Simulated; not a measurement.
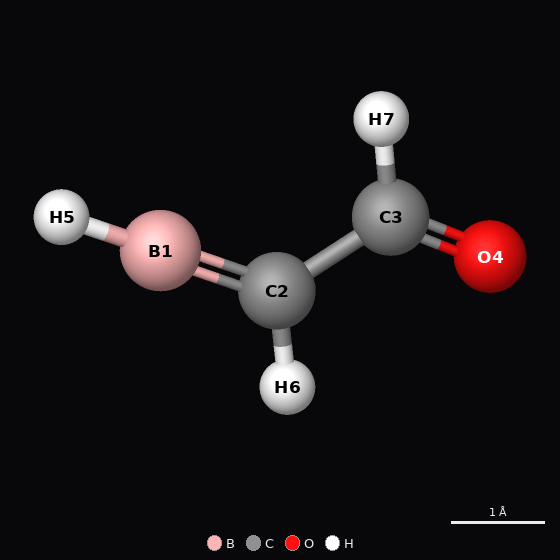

The computed structure is the end point of a PBE0-D4/def2-TZVP optimisation. No frequency run is at hand to confirm it as a minimum.

What are the angles C2–B1–H5, B1–C2–C3, B1–C2–H6, C3–C2–H6, C2–C3–O4, C2–C3–H7, O4–C3–H7?

| angle | degrees |
| --- | --- |
| C2–B1–H5 | 179.7 |
| B1–C2–C3 | 126.8 |
| B1–C2–H6 | 118.4 |
| C3–C2–H6 | 114.9 |
| C2–C3–O4 | 124.2 |
| C2–C3–H7 | 115.7 |
| O4–C3–H7 | 120.1 |

Run time: the PBE0-D4/def2-TZVP relaxation behind this (7 atoms in its input) took 17 s on 2 threads of Arm Neoverse V1. The host was shared with other jobs. The program was a development build.
